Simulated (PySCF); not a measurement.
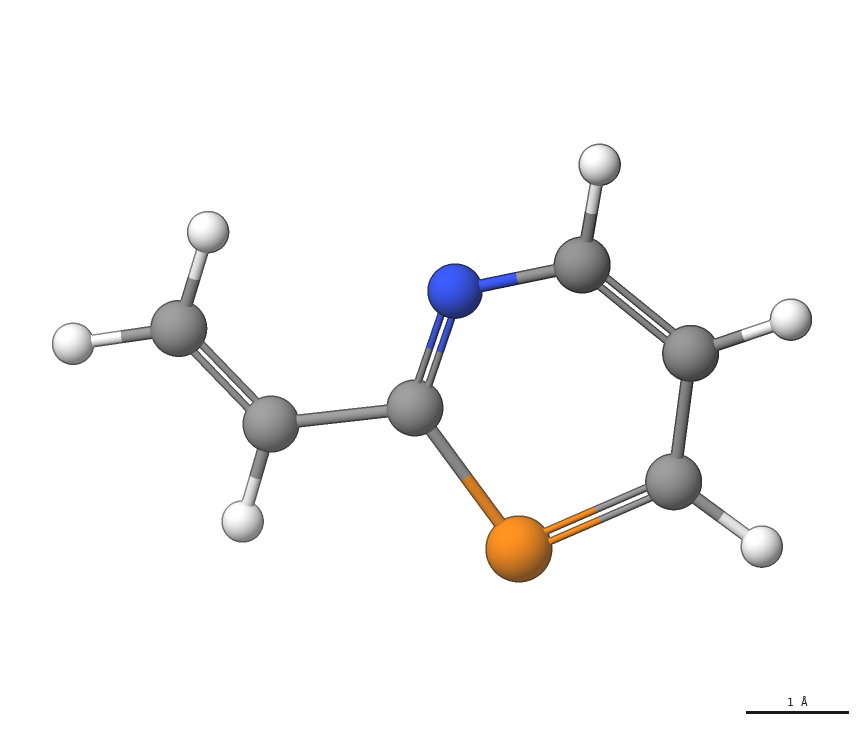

Multiple sticks mark multiple bonds (one Kekulé form). Colours: carbon grey, nitrogen blue, phosphorus orange, hydrogen white.

Computed geometry: GFN2-xTB optimisation. No frequency run is at hand to confirm it as a minimum.

What is the molecular formula?

Answer. C₆H₆NP, 14 atoms: 6 carbon, 6 hydrogen, 1 nitrogen and 1 phosphorus.

Write the SMILES.

Answer. C=Cc1ncccp1

What is the point group of this geometry?

Answer. Cs.

The parts below concern this one geometry. Atoms keep their numbers from picture to picture.

Dipole moment

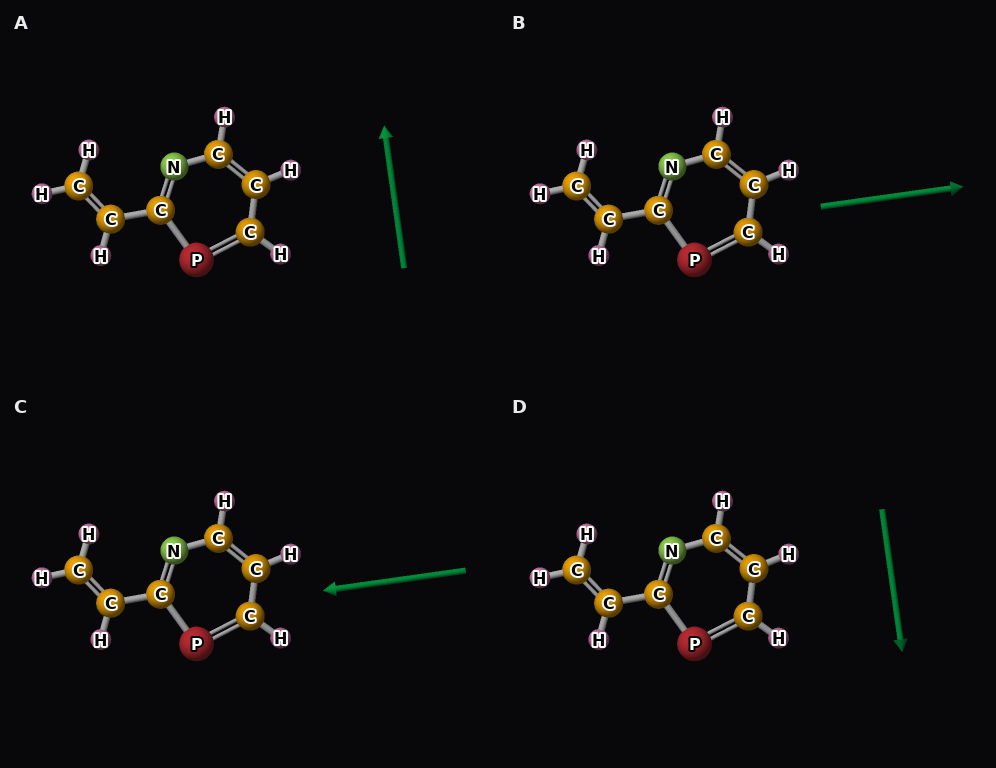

The same molecule four times, each with an arrow. No frequency run is at hand to confirm it as a minimum. Method: B3LYP/pcJ-1, gas phase (PySCF 2.14.0).

Which arrow points along the dipole moment, from the negative to the positive end?

Answer. B. The dipole moment is 1.36 D.

Spin–spin coupling

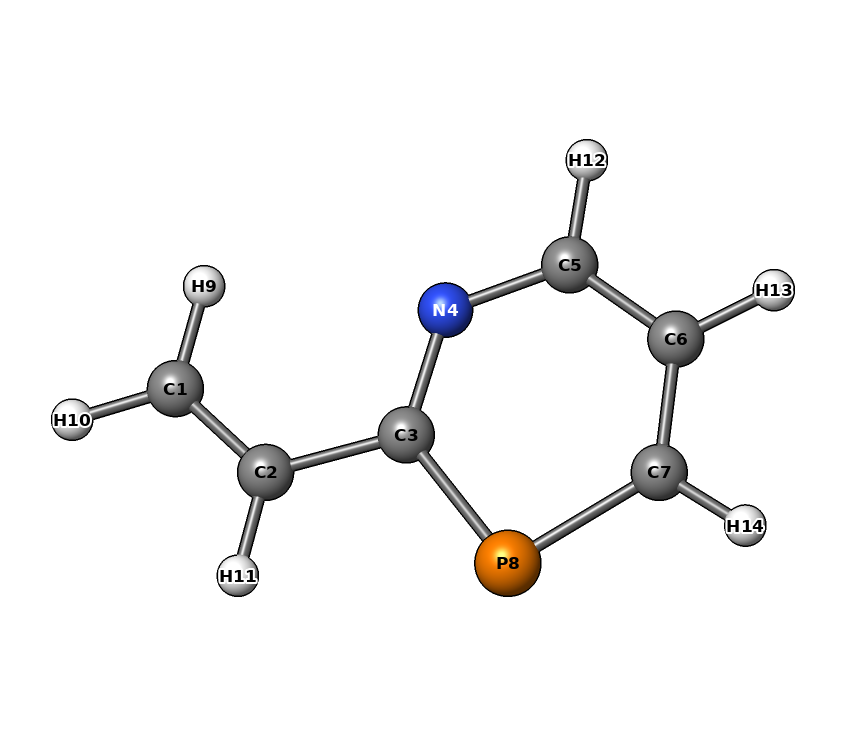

No frequency run is at hand to confirm it as a minimum. Properties computed with B3LYP/pcJ-1 indirect spin-spin coupling, non-relativistic, gas phase (PySCF 2.14.0). Isotopes: 13C, 1H, 15N, 31P.

Give the spin–spin coupling constants of these pairs, with the number of bonds between them: N4/C5, N4/H12, C6/P8, P8/H14, N4/H11, N4/H13, P8/H11.

```json
{"pair": "N4, C5", "bonds apart": "1", "J (Hz)": "−4.5"}
{"pair": "N4, H12", "bonds apart": "2", "J (Hz)": "−12.1"}
{"pair": "C6, P8", "bonds apart": "2", "J (Hz)": "−11.4"}
{"pair": "P8, H14", "bonds apart": "2", "J (Hz)": "40.3"}
{"pair": "N4, H11", "bonds apart": "3", "J (Hz)": "−4.4"}
{"pair": "N4, H13", "bonds apart": "3", "J (Hz)": "−1.9"}
{"pair": "P8, H11", "bonds apart": "3", "J (Hz)": "9.5"}
```

Quadrupole coupling

No frequency run is at hand to confirm it as a minimum. Electric field gradients from the ground-state density, B3LYP/pcJ-1 (PySCF 2.14.0), non-relativistic apart from any core potentials.

Give the largest field-gradient component, the quadrupole coupling constant and the asymmetry for 14N at N4 (Q = 20.44 mb), 2H at H9 (Q = 2.86 mb), 2H at H10 (Q = 2.86 mb).

```json
{"atom": "N4", "V_zz (a.u.)": "−1.130", "e²qQ/h (MHz)": "−5.43", "η": "0.35"}
{"atom": "H9", "V_zz (a.u.)": "0.320", "e²qQ/h (MHz)": "0.215", "η": "0.02"}
{"atom": "H10", "V_zz (a.u.)": "0.326", "e²qQ/h (MHz)": "0.219", "η": "0.04"}
```

The geometry is semi-empirical. Around P such bond lengths and angles can be off by a tenth of an ångström or more and by several degrees, and values that hang on the shape move with them.

Time and hardware: the B3LYP/pcJ-1 indirect spin-spin coupling run behind this (14 atoms in its input) took 70 s on one thread (processor not recorded).
